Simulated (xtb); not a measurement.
# A workflow on C2H9PSi (SMILES [H][Si]([H])([H])P(C)C)

Aim: an optimisation with harmonic vibrations (singlet C2H9PSi, GFN2-xTB), then an optimisation with harmonic vibrations (doublet BClF, GFN2-xTB), then an optimisation with harmonic vibrations (doublet C2H9BClFPSi, GFN2-xTB) of C2H9PSi and its partners. 

The calculation is run with xtb 6.7.1.

### 1 Starting point

C2H9PSi has 13 atoms, charge 0, and is taken as a singlet. As SMILES, `[H][Si]([H])([H])P(C)C`. The coordinates come from a GFN2-xTB relaxation. The run starts from this shape.

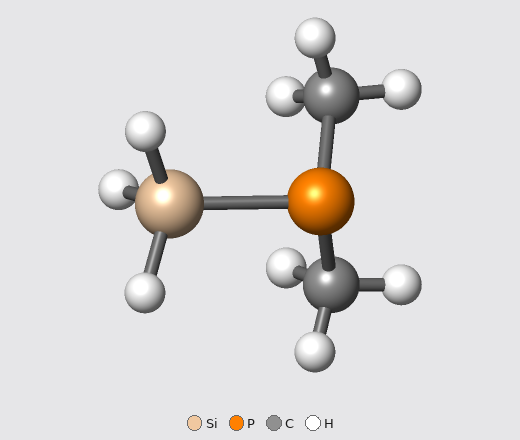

The structure, seen from a chosen angle (silicon light orange, phosphorus orange, carbon grey, hydrogen white).

### 2 An optimisation with harmonic vibrations at GFN2-xTB (ALPB acetonitrile) (run 1)

input.xyz reads:

```xyz
13
start
Si     0.43407     0.67704    -1.65965
P      0.44066     0.70170     0.57936
C      0.99903    -1.03637     0.89278
C     -1.37048     0.45826     0.88319
H      0.39525    -1.75743     0.34352
H      0.92266    -1.24308     1.95986
H      2.04118    -1.13081     0.59533
H     -1.75711    -0.40057     0.33681
H     -1.53092     0.30707     1.95031
H     -1.90198     1.35649     0.57668
H      1.82594     0.66302    -2.10649
H     -0.24482     1.88989    -2.11314
H     -0.25348    -0.48520    -2.23856
```

On the command line:

```bash
$ xtb input.xyz --alpb acetonitrile --ohess tight -c 0 | tee out.txt
```

Standard output:

```text
* xtb version 6.7.1
[...]
      * Solvation model:               ALPB
        Solvent                        acetonitrile
[...]
        Solvent mass                       4.1050E+01 g/mol
[...]
          :  # basis functions                  37          :
[...]
          :  # electrons                        26          :
[...]
          :  Hamiltonian                  GFN2-xTB          :
[...]
          :  net charge                          0          :
          :  unpaired electrons                  0          :
[...]
   *** convergence criteria satisfied after 13 iterations ***
[...]
   *** GEOMETRY OPTIMIZATION CONVERGED AFTER 7 ITERATIONS ***
[...]
   *** convergence criteria satisfied after 3 iterations ***
[...]
         ::                     SUMMARY                     ::
         :::::::::::::::::::::::::::::::::::::::::::::::::::::
         :: total energy             -13.115967631363 Eh    ::
         :: total w/o Gsasa/hb       -13.111154938655 Eh    ::
         :: gradient norm              0.000196084282 Eh/a0 ::
         :: HOMO-LUMO gap              4.279794585787 eV    ::
         ::.................................................::
         :: SCC energy               -13.271713082629 Eh    ::
         :: -> isotropic ES            0.016314022715 Eh    ::
         :: -> anisotropic ES          0.004346228541 Eh    ::
         :: -> anisotropic XC          0.008043551640 Eh    ::
         :: -> dispersion             -0.008442379112 Eh    ::
         :: -> Gsolv                  -0.005275102035 Eh    ::
         ::    -> Gelec               -0.000462409326 Eh    ::
         ::    -> Gsasa               -0.009355355391 Eh    ::
         ::    -> Ghb                 -0.000655992069 Eh    ::
         ::    -> Gshift               0.005198654751 Eh    ::
[...]
        13        2.0000           -0.3606592              -9.8140 (HOMO)
        14                         -0.2033796              -5.5342 (LUMO)
[...]
molecular dipole:
                 x           y           z       tot (Debye)
 q only:       -0.215      -0.350      -0.491
   full:       -0.381      -0.611      -0.175       1.883
molecular quadrupole (traceless):
[...]
          | TOTAL ENERGY              -13.115967629062 Eh   |
          | TOTAL ENTHALPY            -13.009407181809 Eh   |
          | TOTAL FREE ENERGY         -13.049544985921 Eh   |
          | GRADIENT NORM               0.000196072487 Eh/α |
[...]
```

Standard error:

```text
normal termination of xtb
```

It also wrote xtbopt.xyz:

```text
13
 energy: -13.115967631363 gnorm: 0.000196084282 xtb: 6.7.1
Si           0.42969598625175        0.67324267559902       -1.65872561589598
P            0.43584465105479        0.69884048442035        0.58088663017090
C            1.00471876234314       -1.03651569715617        0.89715625516025
C           -1.37650570202849        0.45532997472238        0.88279436225097
H            0.39382791390609       -1.76003083815470        0.35973420609452
H            0.94729273247014       -1.23816487150445        1.96639658352111
H            2.04198579305800       -1.12557425776780        0.58122822202953
H           -1.75738145593171       -0.41055628371336        0.34376523217219
H           -1.54185094282079        0.31811327740390        1.95100430047100
H           -1.90591268678450        1.34957200337386        0.56070952842331
H            1.82544509237024        0.66489007301825       -2.10244712360016
H           -0.24015664183892        1.89436721932446       -2.11215697157086
H           -0.25700350199739       -0.48350375956577       -2.25034560924423
```

Wall time 0.58 s (1 thread of Intel Xeon Platinum 8488C (Sapphire Rapids), shared host).

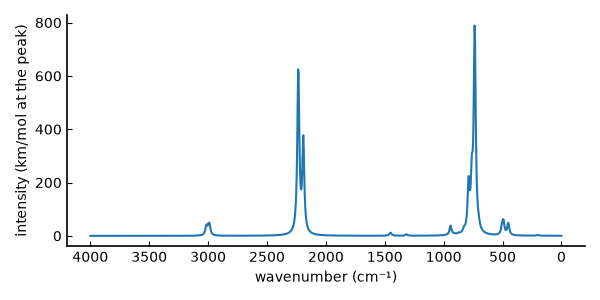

Harmonic infrared spectrum, unscaled, lines broadened by 10 cm⁻¹.

### 3 BClF: an optimisation with harmonic vibrations at GFN2-xTB (ALPB acetonitrile) (run 2)

.CHRG reads:

```
0
```

.UHF reads:

```
1
```

struc.xyz reads:

```xyz
3
start
F      0.525930     1.064250     0.395700
B     -0.391190     0.306940    -0.178100
Cl    -0.134740    -1.371190    -0.217610
```

On the command line:

```bash
$ xtb struc.xyz --ohess tight --gfn2 --alpb acetonitrile --parallel 1 > xtb.out
```

Standard output:

```text
* xtb version 6.7.1
[...]
      * Solvation model:               ALPB
        Solvent                        acetonitrile
[...]
        Solvent mass                       4.1050E+01 g/mol
[...]
          :  # basis functions                  18          :
[...]
          :  # electrons                        17          :
[...]
          :  Hamiltonian                  GFN2-xTB          :
[...]
          :  net charge                          0          :
          :  unpaired electrons                  1          :
[...]
   *** convergence criteria satisfied after 12 iterations ***
[...]
   *** GEOMETRY OPTIMIZATION CONVERGED AFTER 4 ITERATIONS ***
[...]
   *** convergence criteria satisfied after 3 iterations ***
[...]
         ::                     SUMMARY                     ::
         :::::::::::::::::::::::::::::::::::::::::::::::::::::
         :: total energy             -10.503442096835 Eh    ::
         :: total w/o Gsasa/hb       -10.501666355392 Eh    ::
         :: gradient norm              0.000050040071 Eh/a0 ::
         :: HOMO-LUMO gap              2.274631984794 eV    ::
         ::.................................................::
         :: SCC energy               -10.526464869074 Eh    ::
         :: -> isotropic ES            0.031596834627 Eh    ::
         :: -> anisotropic ES         -0.000350147262 Eh    ::
         :: -> anisotropic XC         -0.002635307929 Eh    ::
         :: -> dispersion             -0.000999205063 Eh    ::
         :: -> Gsolv                  -0.002995917388 Eh    ::
         ::    -> Gelec               -0.001220175945 Eh    ::
         ::    -> Gsasa               -0.006974396195 Eh    ::
         ::    -> Ghb                  0.000000000000 Eh    ::
         ::    -> Gshift               0.005198654751 Eh    ::
[...]
         9        1.0000           -0.3419281              -9.3043 (HOMO)
        10                         -0.2583369              -7.0297 (LUMO)
[...]
     #   Z          covCN         q      C6AA      α(0)
     1   9 F        0.739    -0.234    11.600     4.022
     2   5 B        1.546     0.388    35.231    12.508
     3  17 Cl       0.841    -0.153   103.885    15.592
[...]
molecular dipole:
                 x           y           z       tot (Debye)
 q only:       -0.483       0.152      -0.244
   full:       -0.154      -0.008      -0.084       0.447
molecular quadrupole (traceless):
[...]
          | TOTAL ENERGY              -10.503442096937 Eh   |
          | TOTAL ENTHALPY            -10.493994713180 Eh   |
          | TOTAL FREE ENERGY         -10.523443292737 Eh   |
          | GRADIENT NORM               0.000050056646 Eh/α |
[...]
```

Standard error:

```text
normal termination of xtb
```

It also wrote vibspectrum:

```text
$vibrational spectrum
#  mode     symmetry     wave number   IR intensity    selection rules
#                         cm**(-1)      (km*mol⁻¹)        IR
     1                      -0.00         0.00000          -
     2                      -0.00         0.00000          -
     3                      -0.00         0.00000          -
     4                       0.00         0.00000          -
     5                       0.00         0.00000          -
     6                       0.00         0.00000          -
     7        a            361.02        10.81554         YES
     8        a            756.86        76.08548         YES
     9        a           1169.28       352.53095         YES
$end
```

It took 0.068 s on 1 thread of Intel Xeon Platinum 8488C (Sapphire Rapids), shared host.

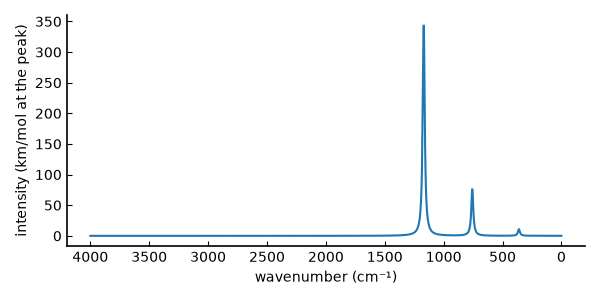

Harmonic infrared spectrum, unscaled, lines broadened by 10 cm⁻¹.

### 4 C2H9BClFPSi: an optimisation with harmonic vibrations at GFN2-xTB (ALPB acetonitrile) (run 3)

mol.xyz reads:

```xyz
16
start
Si     0.434070     0.677040    -1.659650
P      0.440660     0.701700     0.579360
C      0.999030    -1.036370     0.892780
C     -1.370480     0.458260     0.883190
H      0.395250    -1.757430     0.343520
H      0.922660    -1.243080     1.959860
H      2.041180    -1.130810     0.595330
H     -1.757110    -0.400570     0.336810
H     -1.530920     0.307070     1.950310
H     -1.901980     1.356490     0.576680
H      1.825940     0.663020    -2.106490
H     -0.244820     1.889890    -2.113140
H     -0.253480    -0.485200    -2.238560
F      4.399390    -0.615590    -1.273140
B      4.459410    -1.082000    -2.507130
Cl     3.980030    -0.058930    -3.774800
```

On the command line:

```bash
$ xtb mol.xyz --gfn 2 -c 0 -u 1 --ohess tight --alpb acetonitrile | tee xtb.out
```

Standard output:

```text
* xtb version 6.7.1
[...]
      * Solvation model:               ALPB
        Solvent                        acetonitrile
[...]
        Solvent mass                       4.1050E+01 g/mol
[...]
          :  # basis functions                  55          :
[...]
          :  # electrons                        43          :
[...]
          :  Hamiltonian                  GFN2-xTB          :
[...]
          :  net charge                          0          :
          :  unpaired electrons                  1          :
[...]
   *** convergence criteria satisfied after 15 iterations ***
[...]
   *** GEOMETRY OPTIMIZATION CONVERGED AFTER 42 ITERATIONS ***
[...]
   *** convergence criteria satisfied after 3 iterations ***
[...]
         ::                     SUMMARY                     ::
         :::::::::::::::::::::::::::::::::::::::::::::::::::::
         :: total energy             -23.626077554857 Eh    ::
         :: total w/o Gsasa/hb       -23.616000580925 Eh    ::
         :: gradient norm              0.000327818846 Eh/a0 ::
         :: HOMO-LUMO gap              2.299715957583 eV    ::
         ::.................................................::
         :: SCC energy               -23.805111842362 Eh    ::
         :: -> isotropic ES            0.047188429861 Eh    ::
         :: -> anisotropic ES          0.003707339521 Eh    ::
         :: -> anisotropic XC          0.005188152164 Eh    ::
         :: -> dispersion             -0.012102607839 Eh    ::
         :: -> Gsolv                  -0.011490985017 Eh    ::
         ::    -> Gelec               -0.001414011085 Eh    ::
         ::    -> Gsasa               -0.014654960453 Eh    ::
         ::    -> Ghb                 -0.000620668230 Eh    ::
         ::    -> Gshift               0.005198654751 Eh    ::
[...]
        22        1.0001           -0.3433519              -9.3431 (HOMO)
        23                         -0.2588389              -7.0434 (LUMO)
[...]
molecular dipole:
                 x           y           z       tot (Debye)
 q only:        0.409      -0.633      -0.608
   full:       -0.136      -0.700      -0.314       1.981
molecular quadrupole (traceless):
[...]
          | TOTAL ENERGY              -23.626077553860 Eh   |
          | TOTAL ENTHALPY            -23.508115244917 Eh   |
          | TOTAL FREE ENERGY         -23.564227881617 Eh   |
          | GRADIENT NORM               0.000327717479 Eh/α |
[...]
```

Standard error:

```text
normal termination of xtb
```

It also wrote xtbopt.xyz:

```text
16
 energy: -23.626077554857 gnorm: 0.000327818846 xtb: 6.7.1
Si           0.77787616843606        0.93399765370494       -1.43137483290927
P            0.39439802192997        0.78454216383730        0.76816662787837
C            1.06723259936089       -0.91326362720612        1.07883839497308
C           -1.41141722943366        0.36878049922464        0.73191223166709
H            0.60449250604416       -1.64950763159037        0.42372158351790
H            0.87971395396934       -1.18379639093518        2.11758867309461
H            2.14148147187861       -0.90021660233896        0.90896461464321
H           -1.61350805683811       -0.47944844965350        0.07977300768609
H           -1.73836886667678        0.13255787248176        1.74408393807791
H           -1.96240350226011        1.23944318657516        0.38259355864762
H            2.18713596954068        1.29654690448538       -1.58932579319062
H           -0.05937788821734        2.01439476631934       -1.96315201787690
H            0.47905181507212       -0.28366726935590       -2.19547242997358
F            3.31833001749157       -1.45289224100367       -1.75212931170853
B            4.11280537061676       -1.36317160873524       -2.80790531836281
Cl           3.66135207953935       -0.30088963568393       -4.05139467638916
```

Run time: 1.7 s. Hardware: 1 thread of Intel Xeon Platinum 8488C (Sapphire Rapids), shared host.

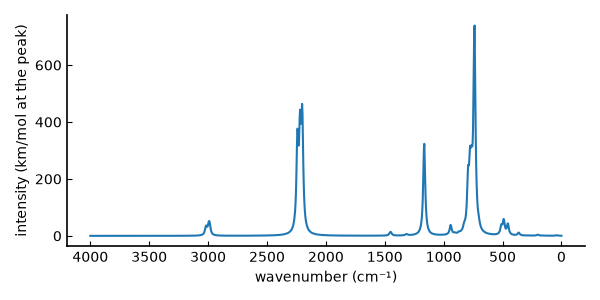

Harmonic infrared spectrum, unscaled, lines broadened by 10 cm⁻¹.

### 5 Outcome

| quantity | value |
| --- | --- |
| run 1, GFN2-xTB: total energy at the end | -13.11597 Eh |
| run 1, GFN2-xTB: dipole moment | 1.88 D |
| run 1, GFN2-xTB: HOMO energy | -9.81 eV |
| run 1, GFN2-xTB: LUMO energy | -5.53 eV |
| run 1, GFN2-xTB: HOMO–LUMO gap | 4.28 eV |
| run 1, GFN2-xTB: dispersion energy | -22.17 kJ/mol |
| run 1, GFN2-xTB: solvent term in the energy | -13.8 kJ/mol |
| run 1, GFN2-xTB: mean polarisability (D4 model) | 81.4 bohr³ |
| run 1, GFN2-xTB: lowest harmonic wavenumber | 74 cm⁻¹ |
| run 1, GFN2-xTB: highest harmonic wavenumber | 3016 cm⁻¹ |
| run 1, GFN2-xTB: zero-point energy | 256.7 kJ/mol |
| BClF: total energy at the end | -10.50344 Eh |
| BClF: dipole moment | 0.45 D |
| BClF: HOMO energy (partly filled) | -9.30 eV |
| BClF: LUMO energy | -7.03 eV |
| BClF: dispersion energy | -2.62 kJ/mol |
| BClF: solvent term in the energy | -7.9 kJ/mol |
| BClF: mean polarisability (D4 model) | 32.1 bohr³ |
| BClF: lowest harmonic wavenumber | 361 cm⁻¹ |
| BClF: highest harmonic wavenumber | 1169 cm⁻¹ |
| BClF: zero-point energy | 13.7 kJ/mol |
| C2H9BClFPSi: total energy at the end | -23.62608 Eh |
| C2H9BClFPSi: dipole moment | 1.98 D |
| C2H9BClFPSi: HOMO energy (partly filled) | -9.34 eV |
| C2H9BClFPSi: LUMO energy | -7.04 eV |
| C2H9BClFPSi: dispersion energy | -31.78 kJ/mol |

In words: All 33 modes (run 1, GFN2-xTB) are real, so the shape is a minimum at this level. All 3 modes (BClF) are real, so the shape is a minimum at this level. All 42 modes (C2H9BClFPSi) are real, though the softest (4 cm⁻¹) is within numerical noise. Mulliken charges (C2H9BClFPSi) run from -0.28 on P2 to +0.46 on Si1.
